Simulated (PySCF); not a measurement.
**Al$_{2}$F$_{5}$H$_{2}$OSi (SMILES [F][Al-]1([F])[F+][Al-]([F])([O][SiH2])[F+]1) (doublet): density, localisation and related maps**

Input

```
{"job": {"kind": "epr"}, "charge": 0, "multiplicity": 2}
F      1.357839    -1.415350     2.362812
Al     0.188741    -0.258735     2.415444
F     -0.426704     0.350555     3.812927
F     -1.116203    -0.618602     1.215762
Al    -0.749396     0.663459    -0.029637
F     -1.921948     1.821399     0.013136
O     -0.079395     0.001824    -1.409528
Si     0.532490    -0.790896    -2.728497
F      0.528783     1.048911     1.214551
H      1.972802    -0.416517    -2.908655
H     -0.254312    -0.414555    -3.947916
```

Launched as:

```sh
OMP_NUM_THREADS=1 python cluster_run.py task.json out
```

Geometry: PBE0-D3(BJ)/def2-SVP.

Method: UKS B3LYP, IGLO-III on Al F O Si, pcH-1 on H, non-relativistic, mean-field spin-orbit, GIAO (PySCF).

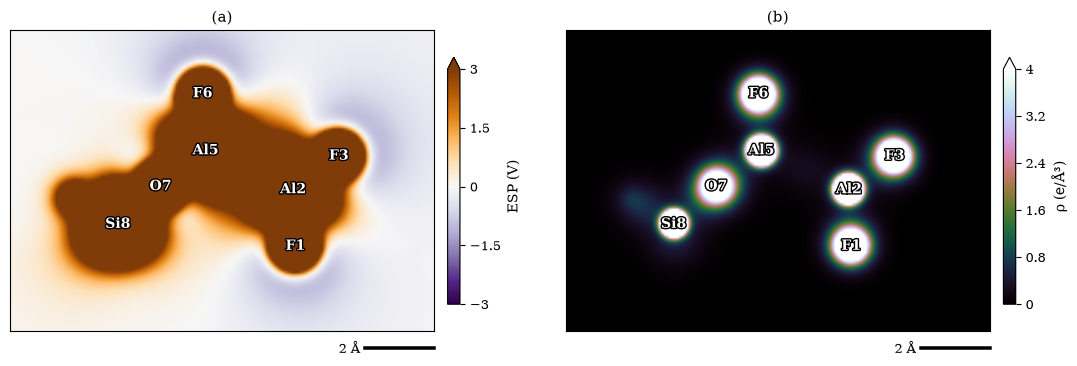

Figure 1. (a) molecular electrostatic potential; (b) total electron density on the plane of atoms F6, Al5 and O7.

What do the fields say about this system?

Answer.
- Atoms in the plane: F, Al, O and Si.
- Al–F (1.64 Å): ρ at the midpoint is about 0.92 e/Å³.
- Si–O (1.66 Å): ρ is about 1.1 e/Å³ halfway.
- Al–O (1.67 Å): ρ at the midpoint is about 0.92 e/Å³.
- In this plane, outside the dense part of the molecule, the potential is most negative (−1.0 V) near F6.

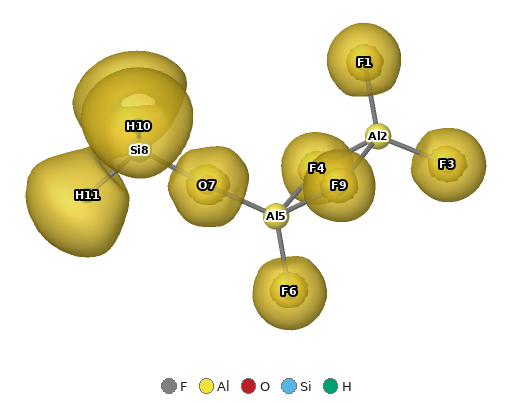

Figure 2. Isosurface of the electron localisation function at 0.75 (yellow), seen at a tilt. Core shells and regions of very low density are left out.

What do the ELF domains correspond to?

Answer. The ELF exceeds this value in one region on O in which the atom's valence shell and bonds are merged, five regions wrapped around F (the valence shell of each) and one joined region spread over several atoms (H, Si), in which their bonds and any lone pairs are merged.


Al–F (1.64 Å): the ELF peaks at about 0.85 in the valence shell of F, 0.5 Å from its nucleus, and is about 0.35 at the midpoint. Si–O (1.66 Å): the ELF peaks at about 0.85 between the atoms (a polar covalent bond).

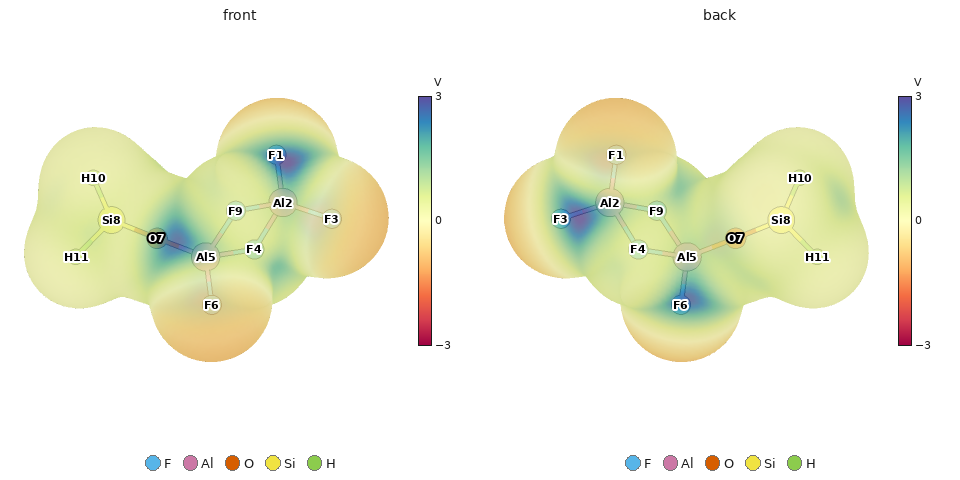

Figure 3. The molecular electrostatic potential painted on the density surface at 0.001 e/bohr³, seen from the front and from behind; red is negative and blue positive.

Which sites attract a positive test charge, and which a negative one?

Answer. A positive charge is drawn to the negative regions and a negative charge to the positive ones. The most negative region (about −0.9 V, or −21 kcal/mol for a unit charge) lies over F3 and F6, the most positive (about +2.8 V, or +65 kcal/mol for a unit charge) over Al2.

Cost: the PySCF run behind this (11 atoms in its input) took 2.7 min of wall time on one thread of Arm Neoverse V2, with a peak memory of 1.5 GiB. The host was shared, so the time is rough.
